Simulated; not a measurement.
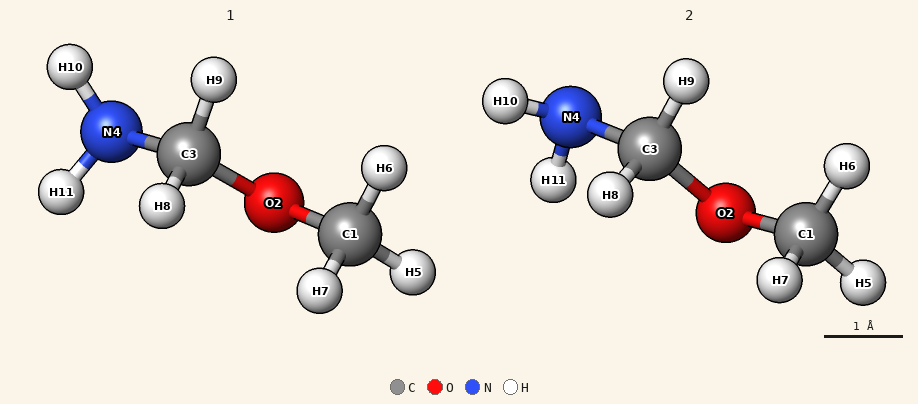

Two geometries of C2H7NO (coarse preliminary run), drawn at one scale. One is the start of a relaxation, the other its converged end. The picture is a ball-and-stick view, seen from a free direction.

Theory: RKS PBE-D4/def2-SVP. Set-up: force threshold 0.03 eV/Å; at most 200 steps.

Which geometry has the lower energy?

Answer. Structure 1 is the relaxed one. The start comes from a force field. H10 moves most after the best rigid fit: 0.62 Å. By element the largest moves are H 0.62 Å, N 0.20 Å, O 0.16 Å, C 0.09 Å. Among the contacts that change: C3–N4 1.469 → 1.433 Å, C1–H6 1.087 → 1.120 Å, N4–H10 0.992 → 1.023 Å, O2–C3 1.443 → 1.417 Å. Bond angles that change, for instance: N4–C3–H8 107.5° → 114.6°, C3–N4–H11 107.6° → 112.6°, H10–N4–H11 104.4° → 108.6°. Among other motions, groups turn about C3–N4 by about 50°. After 9 accepted moves (10 points after the start) the energy has fallen by 0.251 eV. Largest force component: 1.7 eV/Å at the start, 0.029 eV/Å at the end. The line search rejected the trial step at point 7 of the run, counted from 0. The run took roughly 27 core-seconds on a shared host.
